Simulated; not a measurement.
# Scatterers in a linear Ag-W chain, part 2 of 3

Which defect blocks the current most, and in which spin?

DFT PBE, plane waves, PAW; relaxation of a chain's period (the session's first sound run).

So far, absolute moment (μB): step 2 (relaxing the period) 4.69.

## 3. The perfect wire

This step: DFT PBE, plane waves, PAW; channels and complex bands of a perfect chain.

At the relaxed period the Bloch states of the perfect chain are found at each energy: those that move forward count the open channels, and those that decay describe how a disturbance dies away inside the wire itself. An energy step of 0.035 eV is under the 0.039 eV that the program asks for its thermal average at 300 K.

input.yaml reads:

```yaml
crystal:
  lattice:
    - [7.5, 0.0, 0.0]
    - [0.0, 7.5, 0.0]
    - [0.0, 0.0, 5.3397606804]
  atoms:
    - { symbol: Ag, position: [0.5, 0.5, 0.0], spin: 0.06 }
    - { symbol: W, position: [0.5, 0.5, 0.5], spin: 2.85 }
magnetization:
  spin_polarized: true
kpoints:
  mp_grid: { grid: [1, 1, 15] }
scf:
  occupations: { method: fermi_dirac, width: 0.05 }
hamiltonian:
  xc: pbe
output:
  transmission:
    e_range: [-2, 2]
    de: 0.035
    kmesh: [1, 1]
    reduced_basis: true
    leads: [[0, 0]]
```

Launch:

```sh
$ dft run input.yaml --threads 4 --pin off --max-ram 8192MiB --backend cpu --events-out ev --progress --plain --runs-dir out
```

Numbers of over 12 decimals in the logs are rounded to 6 here.

The log of the run:

```text
[...]
Crystal: 2 atoms, lattice volume = 300.362 Å³
Basis set: ecut = 420 eV, 5913 PW (Γ)
Bands: 22, of which v1, the nominal top of the filled ones, is band 17 counted from 1 (16 counted from 0)
Symmetry: 16 space group operations
[...]
k-points: 8 of 15
[...]
Starting moments: Σ|m| = 2.91 μB on 2 of 2 sites
[...]
SCF iter   9: F=-17967.129939 eV  HF=-17967.129939 eV  |F-HF|=4.37e-9  |Δ(HF+E_count)|=   1.39e-9  Δρ=2.49e-7 (↑2.49e-7 ↓1.15e-7)  dr2=2.87e-10  dr2_m=5.11e-11  M=4.724 μB ∫|m|=4.725 μB  ethr=1.24e-11  ⟨swp⟩=3.6  Hψ=1252  notcnv=0
SCF 1 converged in 9 iterations: F = -17967.129939 eV  dr2 = 2.87e-10
[...]
transmission: 14 of 84 steps passed
transmission: 21 of 84 steps passed
[...]
transmission: 84 of 84 steps passed
SCF converged after 9 iterations
Magnetization: 4.7242 μB (18.8621 up, 14.1379 down)
Absolute magnetization: 4.7270 μB (∫|ρ↑−ρ↓|, with the PAW one-centre terms)
[...]
Per-site moments (μB) at R_I (Å): [(0.059558, 1.101326), (2.866691, 1.101326)]
Free energy (F): -17967.129939 eV
[...]
Internal energy: -17967.110207 eV  (E = F + TS)
E sigma→0 (E₀):  -17967.120073 eV
Entropy (-TS):   -0.019732 eV (-9.866 meV/atom)
Fermi energy:    -1.813253 eV
[...]
--- Band table (eV; the first three rows and the last of 16) ---
  k-point 0 ↑: bands = [... 13 lower, -4.3404, -2.3015, -2.2608, -2.2465, -1.6556, -1.6556, 0.3169, 0.3169, ... 1 higher]
  k-point 1 ↑: bands = [... 13 lower, -4.3307, -2.3163, -2.2621, -2.2479, -1.7118, -1.7118, 0.3794, 0.3794, ... 1 higher]
  k-point 2 ↑: bands = [... 13 lower, -4.3024, -2.3588, -2.2657, -2.2518, -1.8587, -1.8587, 0.2634, 0.5473, ... 1 higher]
  k-point 7 ↓: bands = [... 13 lower, -2.6254, -2.1802, -0.5990, -0.5990, -0.1863, 0.5876, 0.6346, 3.2005, ... 1 higher]
--- Transmission ---
  basis      : 497 plane waves across, 7 finite elements along
  points     : 1, standing for a mesh of 1 x 1
  filling    : by the input's occupations and mesh, since the crystals that have channels conduct as metals do. If one of these is a semiconductor, that mesh has misplaced its level
  energies   : 115 from -2.000000 to 1.990000 eV about the Fermi level, 0.035000 eV apart; the leads are filled to 0.000000 eV, and channels, transmission and decay are at -0.005000 eV
  crystal 0  : Ag1W1, at the sites [0, 0], period 5.3398 Å: whole cells are its period
    offset         : up to 0.0000 Å between an atom of the period and one for which it stands
    filled         : 12.0 meV over the level at which it is neutral
    channels       : 3.000000e0 up, 1.000000e0 down
    conductance    : 2.7518e14 S/m² at 300 K; may be off by some 0.0 % by where its bands' edges are placed, 0.0 % from the distance to neutral
```

The job ended after 19 s (4 threads of Intel Xeon Platinum 8375C at 2.90GHz (Ice Lake), shared host; peak memory 0.65 GiB; 67 s of CPU time).

In the SCF lines HF is the Harris–Foulkes energy and dr2 the Hartree energy of the density residual, in eV; the loop may stop once dr2 is under the threshold and the program's other checks hold. Hψ counts applications of the Hamiltonian.

This step gave:

| Property | Result |
| --- | --- |
| energy at zero smearing | -17967.1201 eV |
| total moment | 4.724 μB |
| absolute moment | 4.727 μB |
| channels at the energy nearest the Fermi level, spin up | 3 |
| channels at the energy nearest the Fermi level, spin down | 1 |
| conductance of the lead as this run defines it | 1.998 G₀ |
| band gap | 0 eV |

The open channels of the lead by energy, zero at the Fermi level:

```
energy (eV)  spin up  spin down
     -2.000        0          0
     -1.790        0          1
     -1.615        0          1
     -1.405        0          1
     -1.195        0          1
     -0.985        0          1
     -0.810        4          1
     -0.600        4          0
     -0.390        3          1
     -0.215        3          1
     -0.005        3          1
      0.205        1          1
      0.415        1          1
      0.590        1          1
      0.800        1          1
      1.010        1          1
      1.185        1          1
      1.395        1          3
      1.605        1          3
      1.815        1          3
```

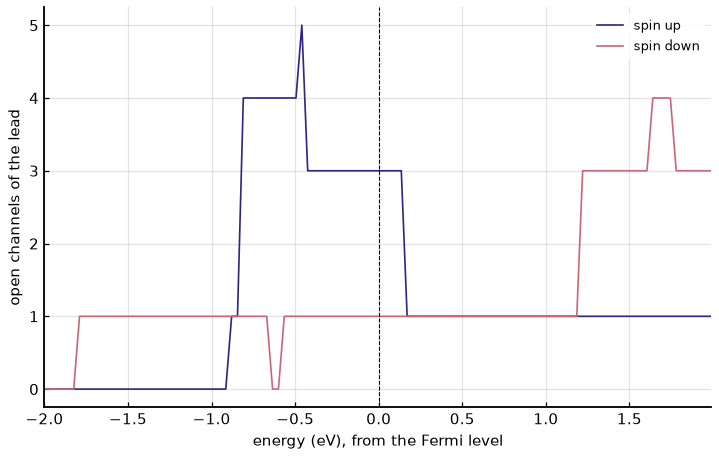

Open channels of the lead, plotted against energy.

Spin up; the slowest values at each energy, most degenerate partners merged, listed up to 1.5 1/Å. Im kz of the slowest decaying states against energy, zero at the Fermi level:

```
energy (eV)  decay 1 (Å⁻¹)  decay 2 (Å⁻¹)  decay 3 (Å⁻¹)  decay 4 (Å⁻¹)
     -2.000          0.134          0.312          0.360          0.902
     -1.510          0.137          0.297          0.329          0.867
     -0.985         0.0708          0.149          0.184          0.766
     -0.495          0.262          0.317           1.11           1.13
     -0.005          0.391          0.766          0.797           1.05
      0.485          0.166          0.508          0.921          0.983
      1.010          0.216          0.588          0.903          0.975
      1.500          0.202          0.646          0.817          0.924
```

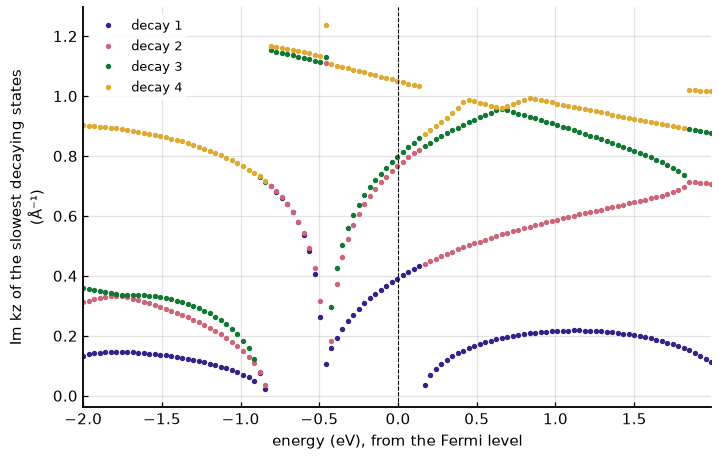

Im kz of the slowest decaying states against energy.

Spin down; the slowest values at each energy, most degenerate partners merged, listed up to 1.5 1/Å. Table of Im kz of the slowest decaying states by energy, zero at the Fermi level:

```
energy (eV)  decay 1 (Å⁻¹)  decay 2 (Å⁻¹)  decay 3 (Å⁻¹)  decay 4 (Å⁻¹)
     -2.000          0.314          0.464          0.568           1.15
     -1.510          0.557          0.565           1.17           1.17
     -0.985          0.530          0.612           1.17           1.18
     -0.495          0.489          0.618           1.15           1.16
     -0.005          0.431          0.599           1.09           1.15
      0.485          0.348          0.555           1.02           1.09
      1.010          0.190          0.465          0.946           1.03
      1.500          0.248          0.863          0.959          0.978
```

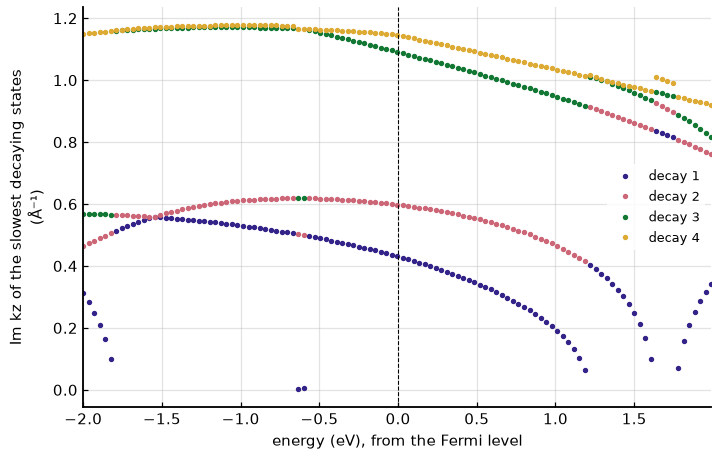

Im kz of the slowest decaying states against energy.

Site moment by atom:

```
atom  site moment (μB)
 Ag1              0.06
  W2              2.87
```

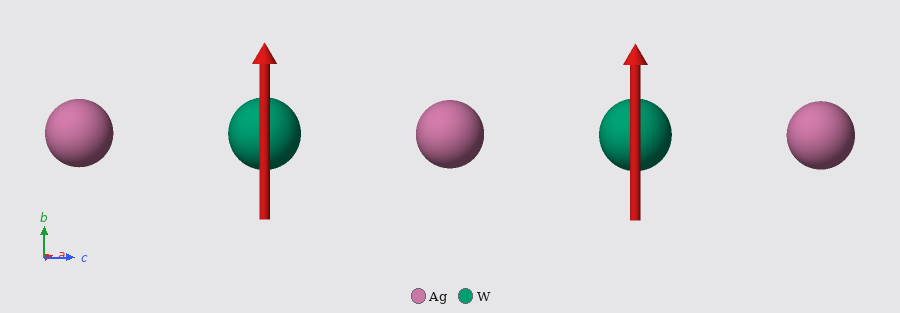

Site moment as arrows, the longest 2.87 μB. Up and down stand for the sign. Arrows give size and sign along the axis of quantisation, drawn up and down the page. 1×1×2 cells are drawn. Some periodic images of atoms are drawn too.

By hand: the program gives 2.7518 × 10^14 S/m² over the cell's cross-section of 56.25 Å² = 5.625 × 10^-19 m², so one cell conducts 1.548 × 10^-4 S. Divided by G0 = 2e²/h = 7.748 × 10^-5 S this is 2.00 G0, a resistance of 6.46 kΩ.

At the computed energy nearest the Fermi level there are 3 spin-up and 1 spin-down channels, and the thermal average gives 2.00 G₀.

## 4. Relaxing the junction

This step: DFT PBE, plane waves, PAW; relaxation of a junction in a chain, ends held.

System of this step: linear Ag-W chain, one Ag replaced by Cd. The cell holds 12 atoms: 5 Ag, 6 W and 1 Cd. Its edges and angles: a = 7.500 Å, b = 7.500 Å, c = 32.021 Å, α = 90.0°, β = 90.0°, γ = 90.0°. Vacuum lies along a and b. The structure's axis is c.

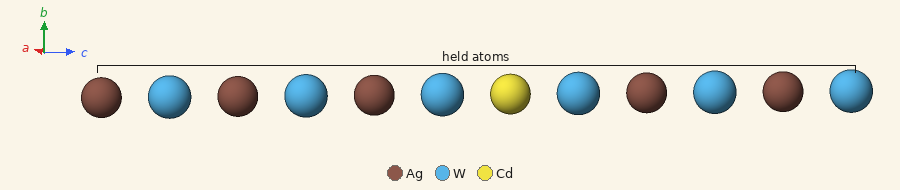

The cell of this step (silver brown, tungsten blue, cadmium yellow).

0 atom at the defect is free to relax, while 12 are held, a defect atom among them, so that the ends still repeat as a lead.

input.yaml reads:

```yaml
crystal:
  lattice:
    - [7.5, 0.0, 0.0]
    - [0.0, 7.5, 0.0]
    - [0.0, 0.0, 32.0205640822]
  atoms:
    - { symbol: Ag, position: [0.5, 0.5, 0.0], spin: 0.06 }
    - { symbol: W, position: [0.5, 0.5, 0.083380178], spin: 2.85 }
    - { symbol: Ag, position: [0.5, 0.5, 0.166760356], spin: 0.06 }
    - { symbol: W, position: [0.5, 0.5, 0.250140535], spin: 2.85 }
    - { symbol: Ag, position: [0.5, 0.5, 0.333520713], spin: 0.06 }
    - { symbol: W, position: [0.5, 0.5, 0.416900891], spin: 2.85 }
    - { symbol: Cd, position: [0.5, 0.5, 0.5] }
    - { symbol: W, position: [0.5, 0.5, 0.583099109], spin: 2.85 }
    - { symbol: Ag, position: [0.5, 0.5, 0.666479287], spin: 0.06 }
    - { symbol: W, position: [0.5, 0.5, 0.749859465], spin: 2.85 }
    - { symbol: Ag, position: [0.5, 0.5, 0.833239644], spin: 0.06 }
    - { symbol: W, position: [0.5, 0.5, 0.916619822], spin: 2.85 }
magnetization:
  spin_polarized: true
kpoints:
  mp_grid: { grid: [1, 1, 2] }
scf:
  occupations: { method: fermi_dirac, width: 0.05 }
hamiltonian:
  xc: pbe
relax:
  constraints: [{ sites: [0, 1, 2, 3, 4, 5, 6, 7, 8, 9, 10, 11] }]
  f_tol: 0.03
  max_steps: 40
```

The log of the run:

```text
Error: invalid value for `relax.constraints`: every degree of freedom is frozen — there is nothing to relax (a `cell:` block would make this a fixed-fractional-coordinate cell relaxation)
```

Run time: 0.05 s. Hardware: 4 threads; peak memory 0.11 GiB.

The input was rejected at the start.

The program's message: “Error: invalid value for `relax.constraints`: every degree of freedom is frozen — there is nothing to relax (a `cell:` block would make this a fixed-fractional-coordinate cell relaxation)”

## 5. Relaxing the junction

System of this step: linear Ag-W chain, two Ag replaced by In, 2 periods apart. The cell holds 12 atoms: 4 Ag, 6 W and 2 In. Cell: a = 7.500 Å, b = 7.500 Å, c = 31.931 Å, α = 90.0°, β = 90.0°, γ = 90.0°. Vacuum lies along a and b. The structure's axis is c.

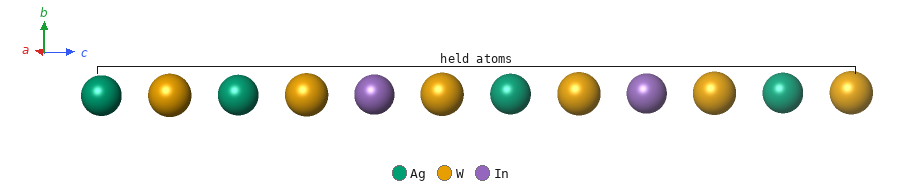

The cell of this step (silver teal, tungsten orange, indium purple).

0 atom at the defect is free to relax, while 12 are held, a defect atom among them, so that the ends still repeat as a lead.

input.yaml, the sections that differ from step 4:

```yaml
crystal:
  lattice:
    - [7.5, 0.0, 0.0]
    - [0.0, 7.5, 0.0]
    - [0.0, 0.0, 31.9305640822]
  atoms:
    - { symbol: Ag, position: [0.5, 0.5, 0.0], spin: 0.06 }
    - { symbol: W, position: [0.5, 0.5, 0.083615195], spin: 2.85 }
    - { symbol: Ag, position: [0.5, 0.5, 0.16723039], spin: 0.06 }
    - { symbol: W, position: [0.5, 0.5, 0.250845585], spin: 2.85 }
    - { symbol: In, position: [0.5, 0.5, 0.333615195] }
    - { symbol: W, position: [0.5, 0.5, 0.416384805], spin: 2.85 }
    - { symbol: Ag, position: [0.5, 0.5, 0.5], spin: 0.06 }
    - { symbol: W, position: [0.5, 0.5, 0.583615195], spin: 2.85 }
    - { symbol: In, position: [0.5, 0.5, 0.666384805] }
    - { symbol: W, position: [0.5, 0.5, 0.749154415], spin: 2.85 }
    - { symbol: Ag, position: [0.5, 0.5, 0.83276961], spin: 0.06 }
    - { symbol: W, position: [0.5, 0.5, 0.916384805], spin: 2.85 }
# magnetization, kpoints, scf, hamiltonian, relax: as in step 4
```

The log of the run:

```text
Error: invalid value for `relax.constraints`: every degree of freedom is frozen — there is nothing to relax (a `cell:` block would make this a fixed-fractional-coordinate cell relaxation)
```

Elapsed: 0.06 s, on 4 threads; peak memory 0.12 GiB.

The input was rejected at the start.

The program's message: “Error: invalid value for `relax.constraints`: every degree of freedom is frozen — there is nothing to relax (a `cell:` block would make this a fixed-fractional-coordinate cell relaxation)”

(Part 2 of 3 ends here.)

[Logs are printed without paths, hosts, clocks, repeated set-up lines and the standing remarks that a program may print on its own settings, such as how far it seeks lower states.]

[Hosts, paths, dates, database ids (printed as entryN), source tags and the programs' standing remarks are cut or masked in the printed files.]
